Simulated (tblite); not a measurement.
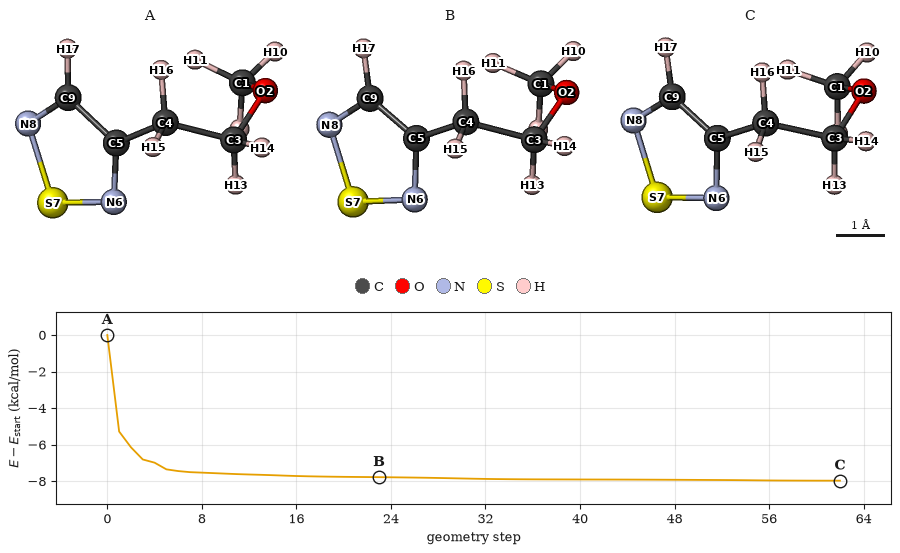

Frames of a relaxation of C$_{5}$H$_{8}$N$_{2}$OS (charge −1, multiplicity 2), marked on the history of the run. Style: ball-and-stick. Shown from a free direction.

Level of theory: GFN2-xTB geometry optimisation, gas phase in tblite 0.8.0. 

**Describe the path.**

After 62 geometry steps the energy has fallen by 7.96 kcal/mol. The atom that moves furthest after the best rigid fit is an H atom (0.26 Å). Largest moves by element: H 0.26 Å, S 0.20 Å, N 0.14 Å, C 0.13 Å, O 0.06 Å. Near-neighbour distances that change, for instance: C–C 1.471 → 1.376 Å, C–N 1.307 → 1.358 Å, N–S 1.736 → 1.691 Å, C–H 1.116 → 1.095 Å. Among the angles between lasting bonds that change: N–C–H 126.1° → 118.2°, C–C–C 121.0° → 126.0°, C–C–H 120.5° → 125.6°. Cost: 0.47 s on 1 thread of Arm Neoverse V1 (shared host). From step 0 to 23: an H atom moves most (0.13 Å), energy −7.77 kcal/mol. From step 23 to 62: an H atom moves most (0.18 Å), energy −0.19 kcal/mol.
